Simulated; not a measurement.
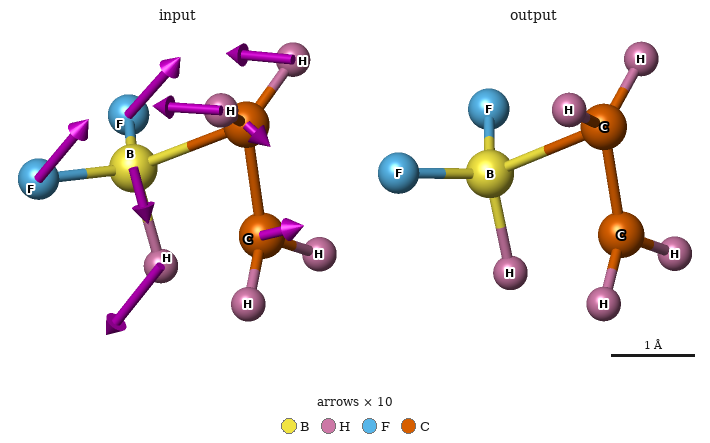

The structure of C2H5BF2 (coarse preliminary run) before (left) and after (right) a saddle-point search, at one scale. The purple arrows give the displacements, magnified 10 times.

Style: ball-and-stick. Shown at a tilt.

The reaction that was planned forms B1–C5, H2–C6 and breaks B1–H2 (atoms numbered from 1 in input order).

The calculation used RKS PBE0-D4/def2-SVP.

Summarise the run.

Answer. An H atom moves most after the best rigid fit: 0.13 Å. By element the largest moves are H 0.13 Å, F 0.11 Å, B 0.07 Å, C 0.06 Å. Some distances before and after: C–H 1.537 → 1.713 Å, C–C 1.429 → 1.387 Å, B–C 1.775 → 1.810 Å, B–H 1.267 → 1.275 Å. Among the angles between lasting bonds that change: F–B–C 112.6° → 106.7°, H–B–C 101.7° → 107.3°, B–C–H 111.2° → 105.9°. The search converged after 7 steps with a largest force component of 0.0013 eV/Å and a curvature of −9.00 eV/Å² along the mode that it followed.

The run behind this (10 atoms in its input) took 26 s (wall time) on 4 threads (processor not recorded). The program was a development build.
